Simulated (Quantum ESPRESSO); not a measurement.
# The band structure of black phosphorene, 1 layer

Black phosphorene, 1 layer, with a = 4.621 Å and b = 3.301 Å in the plane. The bands below were calculated in Quantum ESPRESSO with the PBE functional. Dots are the computed points. Zero is the top of the valence band.

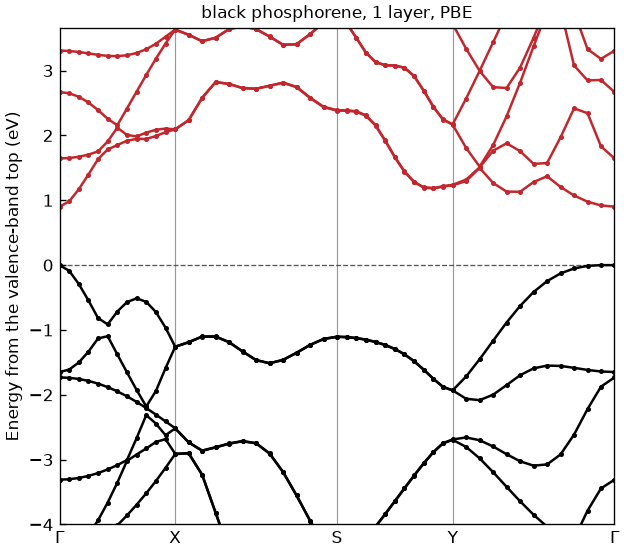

## Read from the plot

1. Where on the path is the highest filled state?
2. Where does the lowest empty state lie?
3. Is the gap on this path direct, and how large is it?

## Answers

1. At Γ.
2. At Γ.
3. Direct, 0.90 eV.

PBE as a rule gives too small a gap, so the measured one is probably larger.

Wall times in the study that this comes from, which may hold more runs than are used here (Quantum ESPRESSO's pw.x, PBE, P, 4 atoms, cutoff 40 Ry), all on 4 MPI ranks of Intel Xeon at 2.70GHz, shared host:

| run | k-mesh | wall time |
| --- | --- | --- |
| SCF | 8×10×1 | 26 s |
| bands at fixed density | – | 55 s |

Each time is that of one step. Some steps read the files of earlier runs, which need not all be listed here.

[This study's Quantum ESPRESSO runs used version 7.5.]
